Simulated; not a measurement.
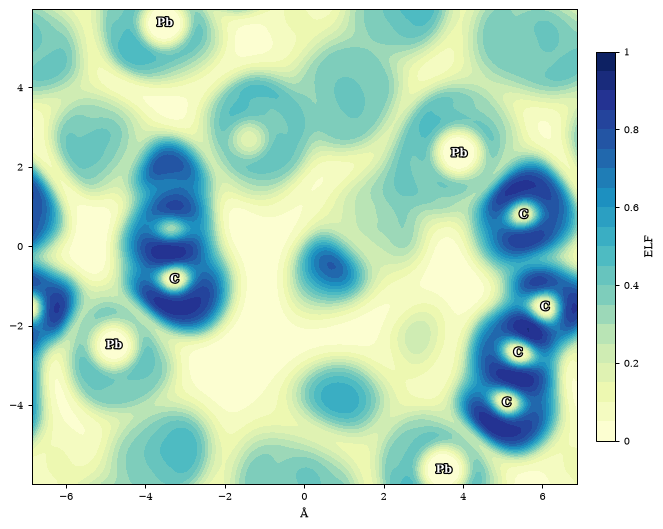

*PbC. ELF on the (111) plane of the conventional cell.*

Space group P1; a generated structure, not necessarily the stable one.

Method: DFT r2SCAN, scalar-relativistic, plane waves, PAW.

Core electrons are frozen (PAW), and the valence fields are smoothed inside the atomic spheres.

Q: Describe what can be read from this map.

A: Atoms in the plane: C and Pb. Atoms just off the plane (C, 0.3 Å away and Pb, 0.6 Å away) can leave unmarked features too. Pb–C (2.25 Å): the ELF peaks at about 0.85 in the valence shell of C, 0.7 Å from its nucleus, and is about 0.30 at the midpoint. C–C (1.34 Å): the ELF peaks at about 0.90 between the atoms. Pb–C (2.31 Å): the ELF peaks at about 0.90 in the valence shell of C, 0.7 Å from its nucleus, and is about 0.30 at the midpoint.

Timing: the r2SCAN single point behind this (24 atoms in its input) took 2.7 min (wall time) on 4 threads of Intel Xeon Platinum 8488C (Sapphire Rapids), with a peak memory of 4.3 GiB. The host was shared, so the time is rough. The program was a development build.
